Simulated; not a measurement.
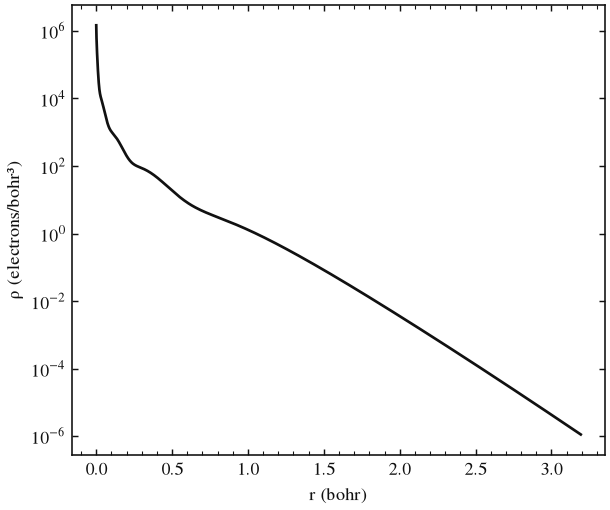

The Po¹²⁺ ion in the configuration [Xe] 4f14 5d4 (high spin). Theory: scalar-relativistic Kohn-Sham, SCAN, spin-polarised, spherical densities, finite nucleus (computed with the in-house radial solver).

The plot shows the electron density ρ(r) on a logarithmic scale.

> Read the plot.

The density falls from 1.5×10⁶ electrons/bohr³ at the inner end (r = 0.00060 bohr) to 0.001 at r = 2.19 bohr, a common measure of the size of an atom or ion. The steps in the slope mark the shells; the radial density has its minima at 0.020, 0.085 and 0.24 bohr.

Run time: the run behind this needed 0.31 s of wall time on one thread (processor not recorded).
